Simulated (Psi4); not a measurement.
# C2H5N (aziridine) at 3 levels

Wanted: a comparison of 3 runs (B86bPBE/6-31G**, wB97X/aug-cc-pVDZ, MP3/aug-cc-pCVDZ) of C2H5N (aziridine). 

The results are computed with Psi4 1.11.

## (1) The system as given

The species is C2H5N (8 atoms), typed as a singlet with charge 0. SMILES: `C1CN1`. The shape is that of a GFN2-xTB optimisation.

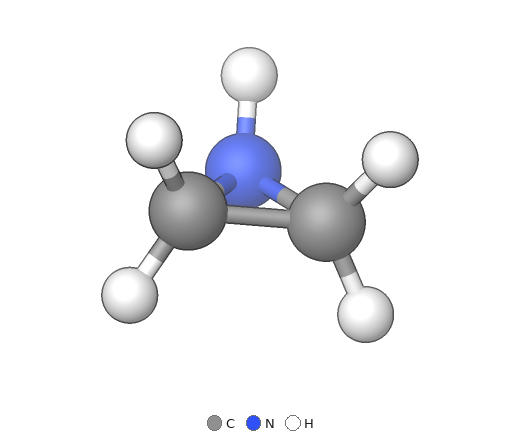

Viewed from a chosen angle; carbon grey, nitrogen blue, hydrogen white.

## (2) The energy at B86bPBE/6-31G(d,p) (density fitting, Cartesian functions, C-PCM chlorobenzene) (run 1)

Contents of job.py:

```python
import psi4

psi4.set_memory('1600 MB')
psi4.set_num_threads(1)
psi4.set_output_file('c2h5n.out', False)

geom = psi4.geometry("""
C     -0.83208421     0.69575936    -1.00626026
C      1.33329627     0.06820022     0.63942663
N     -1.19319197    -0.72671308     1.29278054
H     -1.00174382    -0.24003301    -2.82109654
H     -1.59209426     2.59236409    -0.96273987
H      2.10965245     1.52028467     1.85000408
H      2.70106114    -1.31383209    -0.00697309
H     -1.52489560    -2.59601126     1.01487742
units bohr
symmetry c1
""")

options = {'basis': '6-31G**', 'pcm': True}
psi4.set_options(options)
psi4.pcm_helper("""
  Units = Angstrom
  Medium {
    SolverType = CPCM
    Solvent = Chlorobenzene
  }
  Cavity {
    Type = GePol
    RadiiSet = UFF
    Scaling = False
    Area = 0.5
    Mode = Implicit
  }
""")

energy_value, wavefunction = psi4.energy("b86bpbe", return_wfn=True)
print(f'b86bpbe energy: {energy_value:.10f} Eh')
```

On the command line:

```
python job.py
```

c2h5n.out:

```text
Psi4 1.11 release

  PCM or DDX continuum solvation does not make use of molecular symmetry: further calculations in C1 point group.

   => Loading Basis Set <=

    Name: 6-31G**
    Role: ORBITAL
    Keyword: BASIS

         ---------------------------------------------------------
                                   SCF
                              RKS Reference
                        1 Threads,   1525 MiB Core
         ---------------------------------------------------------

  ==> Geometry <==

    Molecular point group: c1
    Full point group: C1

    Geometry (in Bohr), charge = 0, multiplicity = 1:

[... 187 lines left out ...]
                           Total Energy        Delta E     RMS |[F,P]|
[... 4 lines left out ...]
   @DF-RKS iter   3:  -133.88555306683349   -6.61271e-01   1.30297e-03 ADIIS/DIIS
[... 3 lines left out ...]
   @DF-RKS iter   7:  -133.88933936381355   -2.76751e-07   1.27821e-06 DIIS
[... 33 lines left out ...]
  @DF-RKS Final Energy:  -133.88933936815124
[... 6 lines left out ...]
    DFT Exchange-Correlation Energy =     -19.6081967723470321
[... 3 lines left out ...]
    Total Energy =                       -133.8893393681512407
[... 1 line left out ...]
Computation Completed

Properties will be evaluated at   0.000000,   0.000000,   0.000000 [a0]

Properties computed using the SCF density matrix

 Multipole Moments:

 ------------------------------------------------------------------------------------
     Multipole            Electronic (a.u.)      Nuclear  (a.u.)        Total (a.u.)
 ------------------------------------------------------------------------------------

 L = 1.  Multiply by 2.5417464519 to convert [e a0] to [Debye]
 Dipole X            :         -0.5888291            0.9208334            0.3320043
 Dipole Y            :         -0.3980354            0.0429031           -0.3551323
 Dipole Z            :          0.6240576           -1.1966513           -0.5725937
 Magnitude           :                                                    0.7511387

 ------------------------------------------------------------------------------------

	total time  =          5 seconds =       0.08 minutes
```

On the terminal:

```text
b86bpbe energy: -133.8893393682 Eh
```

It took 6 s on 1 thread of Intel Xeon Platinum 8488C (Sapphire Rapids), shared host; peak memory 0.55 GiB.

## (3) Energy and gradient at wB97X/aug-cc-pVDZ (run 2)

Contents of calc.py:

```python
import psi4

psi4.set_memory(1600000000)
psi4.set_num_threads(1)
psi4.set_output_file('run.log', False)

m = psi4.geometry("""
0 1
C     -0.83208421     0.69575936    -1.00626026
C      1.33329627     0.06820022     0.63942663
N     -1.19319197    -0.72671308     1.29278054
H     -1.00174382    -0.24003301    -2.82109654
H     -1.59209426     2.59236409    -0.96273987
H      2.10965245     1.52028467     1.85000408
H      2.70106114    -1.31383209    -0.00697309
H     -1.52489560    -2.59601126     1.01487742
units au
symmetry c1
no_reorient
no_com
""")

psi4.set_options(dict(puream=True, e_convergence=1e-09, d_convergence=1e-08, scf_type='pk', dft_radial_points=99, dft_spherical_points=590))

energy_value, wavefunction = psi4.gradient('wb97x/aug-cc-pVDZ', molecule=m, return_wfn=True)
psi4.oeprop(wavefunction, 'WIBERG_LOWDIN_INDICES', 'LOWDIN_CHARGES', 'QUADRUPOLE', title='WB97X')
print('gradient / Eh bohr^-1')
print(energy_value.np.round(6))
print(f'energy = {wavefunction.energy():.10f} Eh')
```

On the command line:

```
python calc.py
```

run.log:

```text
[-0.00629446 -0.00052352  0.0020372 ]
 [ 0.01268742  0.00557297 -0.01464151]
 [-0.00056485  0.00414943  0.00401237]
 [ 0.002996   -0.00622992  0.00009715]
 [-0.00287451 -0.0044588  -0.00439349]
 [-0.00210192  0.00453509  0.00279621]
 [-0.00314162 -0.00077472  0.00375318]]

    h
    h
    h

    -----------------------------------------------------------------------

[... 115 lines left out ...]
    Weights Tolerance      =       1.00E-15
[... 57 lines left out ...]
   @RKS iter   3:  -133.90306838636513   -1.14066e-01   4.64351e-04 DIIS/ADIIS
[... 4 lines left out ...]
   @RKS iter   8:  -133.90453126142074   -1.74013e-08   1.67810e-07 DIIS
[... 28 lines left out ...]
    Final Occupation by Irrep:
[... 12 lines left out ...]
    DFT Exchange-Correlation Energy =     -13.4957417833154700
[... 18 lines left out ...]
 Dipole Y            :          0.2768856           -0.5404617           -0.2635760
[... 119 lines left out ...]
 Dipole Z            :         -6.4209420            5.9225340           -0.4984080
[... 26 lines left out ...]
    1     0.00000000000000     1.32211056814711     1.53123197826370     0.86881276405236     0.87392211121838
    2     1.32211056814711     0.00000000000000     1.53072476720875     0.17426946559574     0.17514309252138
    3     1.53123197826370     1.53072476720875     0.00000000000000     0.15728425410309     0.16787975131432
[... 4 lines of this table left out ...]
    8     0.19685953070614     0.19674801792752     1.08393911162606     0.02430513925453     0.01604362832386

                 6                   7                   8

    1     0.17520738182559     0.17431153178196     0.19685953070614
    2     0.87395248802772     0.86881282682075     0.19674801792752
    3     0.16780703786982     0.15726310035341     1.08393911162606
[... 4 lines of this table left out ...]
    8     0.01603392787401     0.02428280568512     0.00000000000000

  Atomic Valences:

 #  #
 Irrep: 1
      1:    5.142455865995246
      2:    5.141761226248965
      3:    4.796130000739150
      4:    1.414386861439424
      5:    1.422265027047874
      6:    1.422222832245611
      7:    1.414327489486604
      8:    1.558212161397242
```

On the terminal:

```text
gradient / Eh bohr^-1
[[-7.0000e-04 -2.2600e-03  6.3340e-03]
 [-6.2940e-03 -5.2400e-04  2.0370e-03]
 [ 1.2687e-02  5.5730e-03 -1.4642e-02]
 [-5.6500e-04  4.1490e-03  4.0120e-03]
 [ 2.9960e-03 -6.2300e-03  9.7000e-05]
 [-2.8750e-03 -4.4590e-03 -4.3930e-03]
 [-2.1020e-03  4.5350e-03  2.7960e-03]
 [-3.1420e-03 -7.7500e-04  3.7530e-03]]
energy = -133.9045312622 Eh
```

Wall time 47 s (1 thread of Intel Xeon Platinum 8488C (Sapphire Rapids), shared host); peak memory 0.84 GiB.

## (4) A single-point energy at MP3/aug-cc-pCVDZ (density fitting for correlation) (run 3)

Contents of calc.py:

```python
import psi4

psi4.set_memory(1600000000)
psi4.set_num_threads(1)
psi4.core.set_output_file('run.log', False)

m = psi4.geometry("""
0 1
C     -0.440320     0.368180    -0.532490
C      0.705550     0.036090     0.338370
N     -0.631410    -0.384560     0.684110
H     -0.530100    -0.127020    -1.492860
H     -0.842500     1.371820    -0.509460
H      1.116380     0.804500     0.978980
H      1.429340    -0.695250    -0.003690
H     -0.806940    -1.373750     0.537050
symmetry c1
""")

psi4.set_options({
    'basis': 'aug-cc-pCVDZ',
    'scf_type': 'pk',
    'freeze_core': True,
    'mp_type': 'df',
})

E, wfn = psi4.energy('mp3', molecule=m, return_wfn=True)
print('E =', round(E, 9))
```

On the command line:

```
python calc.py
```

run.log:

```text
=> Loading Basis Set <=

    Name: AUG-CC-PCVDZ
    Role: ORBITAL
    Keyword: BASIS

         ---------------------------------------------------------
                                   SCF
                              RHF Reference
                        1 Threads,   1525 MiB Core
         ---------------------------------------------------------

  ==> Geometry <==

    Molecular point group: c1
    Full point group: C1

    Geometry (in Angstrom), charge = 0, multiplicity = 1:

[... 89 lines left out ...]
   @RHF iter   2:  -133.03641994242523   -8.09857e-02   1.79209e-03 ADIIS/DIIS
[... 4 lines left out ...]
   @RHF iter   7:  -133.06063088259845   -5.65788e-07   9.38020e-07 DIIS
[... 4 lines left out ...]
  Energy and wave function converged.
[... 33 lines left out ...]
    Two-Electron Energy =                 121.2829627443806260
[... 65 lines left out ...]
  DIE_IF_NOT_CONVERGED          => (empty)
[... 61 lines left out ...]
  PCG_CONVERGENCE               => (empty)
[... 68 lines left out ...]
	DF-MP2 Total Energy (a.u.)         :  -133.53154601803342
[... 2 lines left out ...]
	=======================================================================
	================ MP3 FINAL RESULTS ====================================
	=======================================================================
	Nuclear Repulsion Energy (a.u.)    :    76.85102135828576
	SCF Energy (a.u.)                  :  -133.06063090781404
	REF Energy (a.u.)                  :  -133.06063090781404
	3rd Order Energy (a.u.)            :    -0.02576612360056
	DF-MP2.5 Correlation Energy (a.u.) :    -0.48379817201966
	DF-MP2.5 Total Energy (a.u.)       :  -133.54442907983372
	DF-MP3 Correlation Energy (a.u.)   :    -0.49668123381994
	DF-MP3 Total Energy (a.u.)         :  -133.55731214163399
	=======================================================================

	total time  =          5 seconds =       0.08 minutes
```

The script printed:

```text
E = -133.557312142
```

Wall time 10 s (1 thread of Intel Xeon Platinum 8488C (Sapphire Rapids), shared host); peak memory 0.68 GiB.

## (5) Overview of the runs

| run | level | task | radii | integrals | energy (Eh) | dipole moment (D) | HOMO energy (eV) | LUMO energy (eV) | wall time |
| --- | --- | --- | --- | --- | --- | --- | --- | --- | --- |
| 1 | B86bPBE/6-31G** (density fitting, Cartesian functions, C-PCM chlorobenzene) | energy | UFF | df | -133.889339 | 1.91 | -5.35 | 1.88 | 6 s |
| 2 | wB97X/aug-cc-pVDZ | gradient | – | pk | -133.904531 | 1.63 | -9.54 | 1.21 | 47 s |
| 3 | MP3/aug-cc-pCVDZ (density fitting for correlation) | energy | – | pk | -133.557312 | – | -10.55 | 0.99 | 10 s |

## (6) Outcome

| quantity | value |
| --- | --- |
| run 3: total energy | -133.55731 Eh |
| run 3: HOMO energy (Hartree–Fock orbitals) | -10.55 eV |
| run 3: LUMO energy (Hartree–Fock orbitals) | 0.99 eV |
| run 3: HOMO–LUMO gap (Hartree–Fock orbitals) | 11.54 eV |
| run 3: correlation energy (3 core orbitals frozen) | -496.7 mEh |

**Reading.** Totals of different functionals can't be ranked against each other. All runs together took 64 s, the longest 47 s.
